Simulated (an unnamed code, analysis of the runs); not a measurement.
# Scatterers in a linear B chain, part 5 of 5

Aim: how strongly do single defects scatter electrons in this chain?

unnamed code; DFT PBE, plane waves, PAW; relaxation of a chain's period (the session's first sound run).

So far, transmission at the energy nearest the Fermi level, one spin: step 7 (transmission, 16 atoms, defect one B replaced by N) 1.50.

## (10) Transmission, 17 atoms, defect C set into the chain (continued)

Level of this step: DFT PBE, plane waves, PAW; transmission of a junction in a chain (unnamed code).

Table of open channels of the lead, one spin by energy, zero at the Fermi level:

| energy (eV) | open channels of the lead, one spin |
| --- | --- |
| -0.9850 | 0 |
| -0.7400 | 2 |
| -0.4950 | 2 |
| -0.2500 | 2 |
| -0.0050 | 2 |
| 0.2400 | 2 |
| 0.4850 | 2 |
| 0.7650 | 2 |
| 1.0100 | 2 |
| 1.2550 | 2 |
| 1.5000 | 2 |
| 1.7450 | 2 |

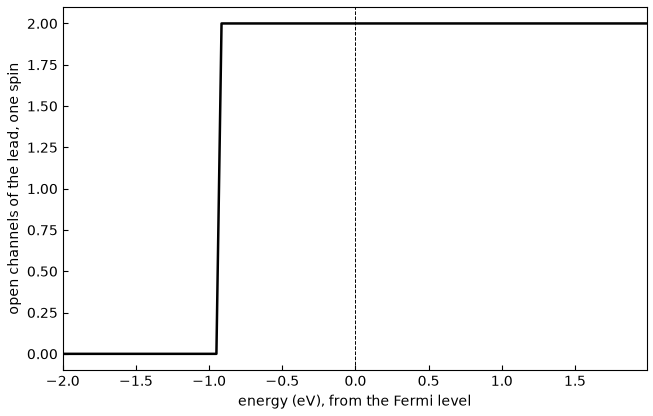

Open channels of the lead, one spin, plotted against energy.

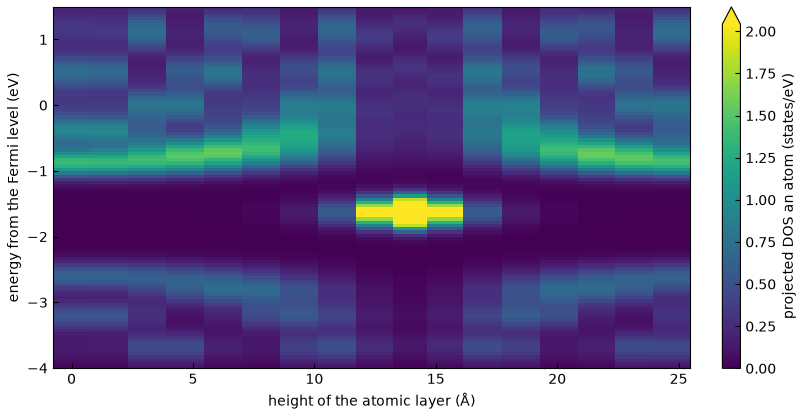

Projected DOS an atom over height of the atomic layer and energy from the Fermi level.  broadened by a Gaussian of 0.15 eV, since few k-points sample the long cell.

The conductance is 1.55 G₀, with 2 channels a spin open in the lead. The lead's Hamiltonian steps by 23.3 meV, which the program lets pass, though it counts in the error estimate.

## (11) Landauer integrals, 17 atoms

This step: Landauer integrals over the computed T(E), interpolated linearly between its energies (analysis of the runs above).

Numbers from this step:

- conductance at 300 K, interpolated from T(E): 1.554 G₀
- thermopower at 300 K: -0.1647 μV/K
- Lorenz number over L0: 0.9954

T(E) held rigid; rough near sharp steps of T(E). Conductance at 300 K against shift of the leads' level:

| shift of the leads' level (eV) | conductance at 300 K (G₀) |
| --- | --- |
| -1.00 | 0.00709 |
| -0.85 | 0.240 |
| -0.70 | 0.627 |
| -0.55 | 1.01 |
| -0.40 | 1.30 |
| -0.20 | 1.50 |
| -0.05 | 1.55 |
| 0.10 | 1.55 |
| 0.25 | 1.52 |
| 0.40 | 1.50 |
| 0.55 | 1.48 |
| 0.70 | 1.47 |
| 0.85 | 1.47 |
| 1.05 | 1.49 |
| 1.20 | 1.51 |
| 1.35 | 1.52 |
| 1.50 | 1.53 |
| 1.65 | 1.55 |

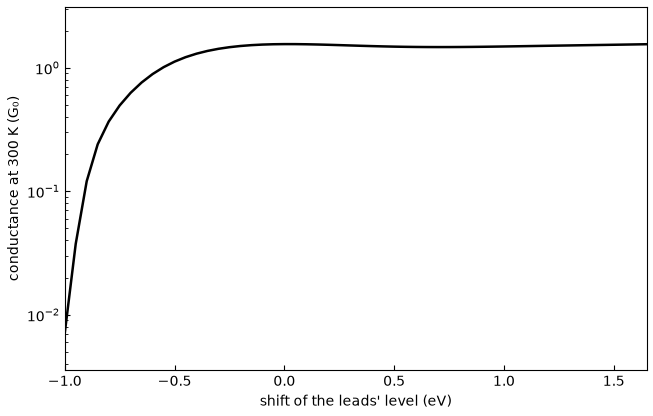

Conductance at 300 K against shift of the leads' level.

T(E) held rigid; rough near sharp steps of T(E). Thermopower at 300 K against shift of the leads' level:

| shift of the leads' level (eV) | thermopower at 300 K (μV/K) |
| --- | --- |
| -1.00 | -359 |
| -0.85 | -74.9 |
| -0.70 | -30.9 |
| -0.55 | -16.8 |
| -0.40 | -8.50 |
| -0.20 | -2.78 |
| -0.05 | -0.637 |
| 0.10 | 0.499 |
| 0.25 | 0.916 |
| 0.40 | 0.819 |
| 0.55 | 0.444 |
| 0.70 | 0.0207 |
| 0.85 | -0.295 |
| 1.05 | -0.473 |
| 1.20 | -0.479 |
| 1.35 | -0.459 |
| 1.50 | -0.469 |
| 1.65 | -0.533 |

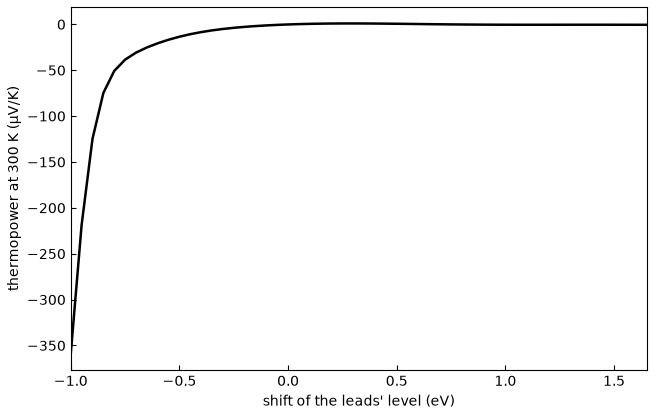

Thermopower at 300 K against shift of the leads' level.

The two levels move by half the bias each and T(E) is held rigid. Table of current from the zero-bias T(E) by bias:

| bias (V) | current from the zero-bias T(E) (μA) |
| --- | --- |
| 0.000 | 0 |
| 0.100 | 12.0 |
| 0.200 | 24.0 |
| 0.300 | 36.0 |
| 0.400 | 47.8 |
| 0.500 | 59.5 |
| 0.600 | 70.9 |
| 0.700 | 82.2 |
| 0.800 | 93.2 |
| 0.900 | 104 |
| 1.000 | 114 |
| 1.100 | 124 |
| 1.200 | 133 |
| 1.300 | 142 |
| 1.400 | 151 |
| 1.500 | 159 |
| 1.600 | 166 |
| 1.700 | 173 |
| 1.800 | 179 |
| 1.900 | 185 |
| 2.000 | 191 |

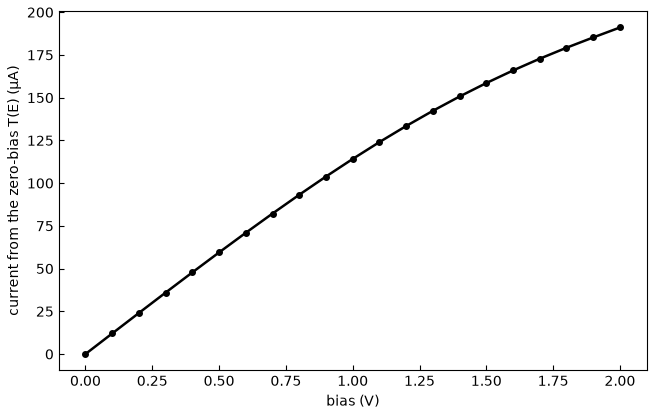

Current from the zero-bias T(E), plotted against bias.

The thermopower is -0.165 μV/K. The Lorenz ratio is 1.00, where the Wiedemann-Franz law gives 1. Moving the level by up to 0.1 eV either way gives -1.2 to 0.50 μV/K.

## (12) Outcome

```yaml
conductance_of_the_perfect_wire: 2.00 G₀
conductance_one_b_replaced_by_n: 1.50 G₀
thermopower_one_b_replaced_by_n: 1.01 μV/K
conductance_c_set_into_the_chain: 1.55 G₀
thermopower_c_set_into_the_chain: -0.165 μV/K
```

**Reading.** The lowest conductance comes with one B replaced by N (1.50 G₀) and the highest with C set into the chain (1.55 G₀). With one B replaced by N, 75 % of the conductance of that run's own lead (2.00 G₀) is left. With C set into the chain, 78 % of the conductance of that run's own lead (2.00 G₀) is left. The transmission with one B replaced by W was not obtained (refused). Transport is coherent and elastic here: the atoms are frozen, so scattering by vibrations plays no part. The free region is short: held atoms still bear up to 1.0 eV/Å after a relaxation, and in that cell it isn't centred on the defect. Spin-orbit coupling is left out, which matters for the bands of heavy atoms. No search over magnetic orders was made; another may lie lower. The lead's cell of one atom keeps the chain straight and evenly spaced; a zigzag or dimerised form may lie lower.

Run time: 14 s on 4 threads of Intel Xeon Platinum 8488C (Sapphire Rapids), shared host (unnamed code, SCF, transmission and DOS, PBE, B16C, 17 atoms, k-mesh 1×1×5, cutoff 420 eV).

[Logs are printed without paths, hosts, clocks, repeated set-up lines and the standing remarks that a program may print on its own settings, such as how far it seeks lower states.]

[Hosts, paths, dates, database ids (printed as entryN), source tags and the programs' standing remarks are cut or masked in the printed files.]
